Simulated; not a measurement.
# Geometry relaxation of P2

P2 (diphosphorus), computed with PBE0/def2-SVP, RKS.

Figures and captions count atoms from 1; the log counts them from 0 in places.

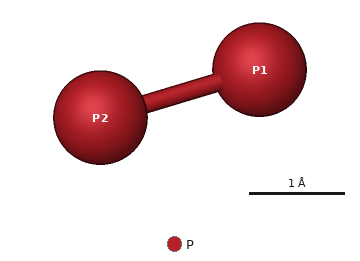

The structure as given in the input (ball-and-stick view, seen at a tilt; atoms are numbered from 1 in the order of the input).

**Input**
```yaml
crystal:
  periodic: [false, false, false]
  atoms:
    - {symbol: P, position_ang: [0.000000, 0.000000, 0.000000]}
    - {symbol: P, position_ang: [0.000000, 0.000000, 1.893400]}
basis:
  gaussian:
    orbitals: def2-SVP
hamiltonian:
  xc: {name: PBE0}
relax: {}
```

Machine: 1 thread of Arm Neoverse V2, 24 GiB of memory available, shared host.

Launched with:
```bash
dft run in.yaml --threads 1 --pin off --max-ram 3480MiB --events-out events.jsonl --progress --plain --runs-dir runs
```

**Log**
```
The last accepted step is kept in runs//last_step.txt (removed where the run ends without a failure and the disk answers)
Functional definition: PBE0
  name "PBE0"
  parameter a = 0.25
  parameter kappa = 0.804
  parameter beta = 0.06672455060314922
  exchange = (1 - a)*pbe_x(kappa = kappa, mu = beta*pi^2/3) + a*exact_x
  correlation = pbe_c(beta = beta)
345 factors; integrals over basis functions are off by at most 7.1e-5 eV
mean field evaluation 1: about -18563.7419 eV, gradient 8.8e0 eV
mean field evaluation 2: about -18563.8748 eV, gradient 6.3e0 eV
mean field evaluation 4: about -18564.0082 eV, gradient 1.4e-1 eV
mean field evaluation 8: about -18564.0101 eV, gradient 3.7e-4 eV
mean field -18564.01006165 eV, -682.2147866276 hartree, gradient 4.0e-6 eV, S^2 0.000000; 0 other end points of the search recorded, 0 dependent functions left out
the calculation of the forces begins
reference -18564.01007545 eV, -682.2147871349 hartree; 15, 15 occupied and 21, 21 virtual orbitals, 345 factors
relax step   1: F+E_penalty+E_count = -18564.01006165 eV  Δ(F+E_penalty+E_count) = +0.000e0 eV  max|allowed force component| = 9.450e-2 eV/Å  Δτ_max = 0.0000 Å  (23 SCF iters, accepted)
these checks for a lower state are left out or cut short: starts, cluster_reference, orbital_swaps, neighbouring_geometries, increment
345 factors; integrals over basis functions are off by at most 7.1e-5 eV
mean field evaluation 16: about -18564.0102 eV, gradient 4.8e-5 eV
mean field -18564.01016682 eV, -682.2147904926 hartree, gradient 4.6e-5 eV, S^2 0.000000; 0 other end points of the search recorded, 0 dependent functions left out
the calculation of the forces begins
reference -18564.01018062 eV, -682.2147909999 hartree; 15, 15 occupied and 21, 21 virtual orbitals, 345 factors
relax step   2: F+E_penalty+E_count = -18564.01016682 eV  Δ(F+E_penalty+E_count) = -1.052e-4 eV  max|allowed force component| = 2.595e-2 eV/Å  Δτ_max = 0.0015 Å  (17 SCF iters, accepted)
these checks for a lower state are left out or cut short: starts, cluster_reference, orbital_swaps, neighbouring_geometries, increment
345 factors; integrals over basis functions are off by at most 7.1e-5 eV
mean field -18564.01017530 eV, -682.2147908044 hartree, gradient 1.3e-5 eV, S^2 0.000000; 0 other end points of the search recorded, 0 dependent functions left out
the calculation of the forces begins
reference -18564.01018911 eV, -682.2147913117 hartree; 15, 15 occupied and 21, 21 virtual orbitals, 345 factors
relax step   3: F+E_penalty+E_count = -18564.01017530 eV  Δ(F+E_penalty+E_count) = -8.485e-6 eV  max|allowed force component| = 7.016e-8 eV/Å  Δτ_max = 0.0003 Å  (16 SCF iters, accepted)
345 factors; integrals over basis functions are off by at most 7.1e-5 eV
mean field evaluation 32: about -18564.0102 eV, gradient 1.9e-3 eV
```

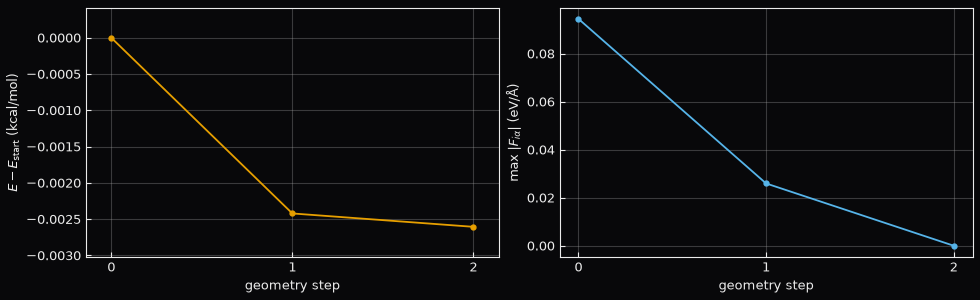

Progress of the relaxation, step by step (the first geometry is step 0 here and step 1 in the log). No atom moves by more than 0.005 Å after the best rigid fit. Over 2 geometry steps the energy falls by next to nothing (0.0 kcal/mol). The largest force component goes from 0.094 to under 0.0001 eV/Å.

```
mean field -18564.01017530 eV, -682.2147908044 hartree, gradient 1.3e-5 eV, S^2 0.000000; 1 other end points of the search recorded, 0 dependent functions left out
the calculation of the forces begins
reference -18564.01018911 eV, -682.2147913117 hartree; 15, 15 occupied and 21, 21 virtual orbitals, 345 factors
Total energy: -18564.01018911 eV, -682.2147913117 hartree
Atom 0 at     0.000000    -0.000000     0.001201 Å, force     0.000000    -0.000000     0.000000 eV/Å
Atom 1 at    -0.000000     0.000000     1.892199 Å, force    -0.000000     0.000000    -0.000000 eV/Å
Dipole moment:    -0.000000    -0.000000     0.000000 e Å
```

**Trajectory as extended XYZ (Å, eV, eV/Å), 3 frames, from step=1 to step=3**
```
2
Properties=species:S:1:pos:R:3:forces:R:3 step=1 energy=-18564.01006
P     0.0000    0.0000    0.0000    0.0000   0.0000   0.0945
P     0.0000    0.0000    1.8934    0.0000   0.0000  -0.0945
2
Properties=species:S:1:pos:R:3:forces:R:3 step=2 energy=-18564.01017
P     0.0000    0.0000    0.0015    0.0000   0.0000  -0.0259
P     0.0000    0.0000    1.8919    0.0000   0.0000   0.0259
2
Properties=species:S:1:pos:R:3:forces:R:3 step=3 energy=-18564.01017
P     0.0000    0.0000    0.0012    0.0000   0.0000   0.0000
P     0.0000    0.0000    1.8922    0.0000   0.0000   0.0000
```

**Summary**

```json
{"quantity": "outcome", "value": "converged"}
{"quantity": "total energy", "value": "−682.214791 hartree"}
{"quantity": "basis functions", "value": "36"}
{"quantity": "largest force", "value": "0.000 eV/Å"}
{"quantity": "SCF solution under orbital rotations", "value": "stable"}
{"quantity": "dipole moment", "value": "0.00 D"}
{"quantity": "wall time", "value": "1.6 s"}
{"quantity": "peak memory", "value": "0.084 GiB"}
```
